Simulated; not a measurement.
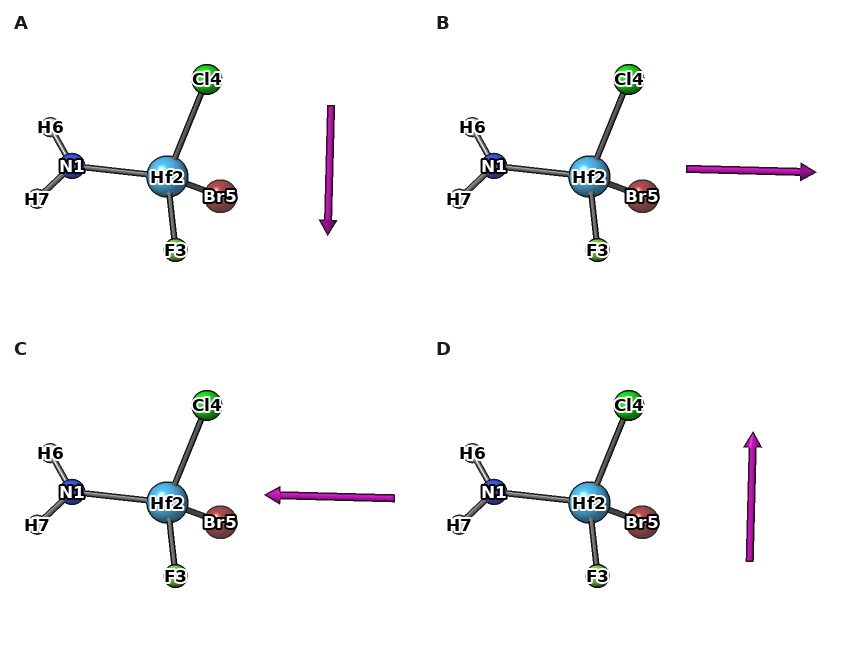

The same molecule four times, each with an arrow. Charge 0, singlet. The computed structure is the end point of a PBE-D4/def2-SVP optimisation. No frequency run is at hand to confirm it as a minimum. Method: RKS PBE-D4/def2-SVP, core potentials on Hf.

### Which arrow points along the dipole moment, from the negative to the positive end?

C. The dipole moment is 2.95 D; it points from the side of Br5 to the side of H7 (the outermost atoms at the two ends).

Timing: a run of the calculation behind this (7 atoms in its input) took 45 s (wall time) on 4 threads of Arm Neoverse V1. The host was shared, and the program was a development build.
